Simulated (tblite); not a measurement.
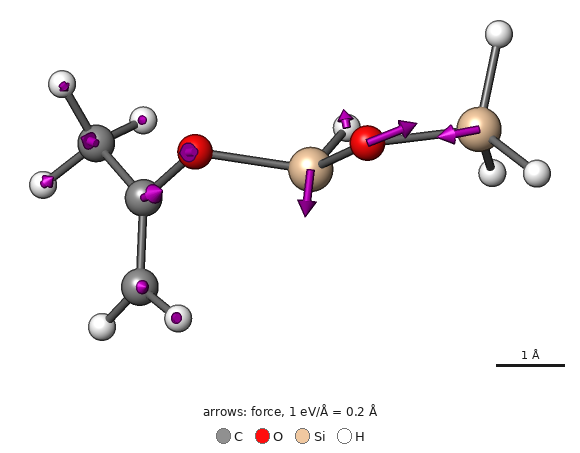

Starting geometry of C3H9O2Si2 (charge −1) with the computed forces as purple arrows. The picture is a ball-and-stick view, seen at a tilt.

All numbers below come from GFN2-xTB geometry optimisation, gas phase (tblite 0.8.0). 

What follows when this structure is relaxed?

Answer. It isn't relaxed: the largest force vector, on an O atom, is 4.11 eV/Å. The final displacements have little in common with the starting forces (cosine between the two patterns 0.07). The largest move after the best rigid fit is that of an H atom, 2.74 Å. By element the largest moves are H 2.74 Å, Si 1.47 Å, O 0.87 Å, C 0.62 Å. Some distances before and after: Si–Si 2.756 → 3.102 Å, O–Si 1.728 → 1.568 Å, C–O 1.398 → 1.307 Å, H–Si 1.454 → 1.508 Å. Bond angles that change, for instance: Si–O–Si 107.3° → 139.8°, O–Si–H 114.1° → 97.1°, O–Si–O 112.4° → 97.3°. Among other motions, groups turn about C–O by about 75°, O–Si by about 60°, C–C by about 25°. After 228 geometry steps the energy has fallen by 1.893 eV. The run took 1.4 s on 1 thread of Arm Neoverse V2, with other jobs on the host.
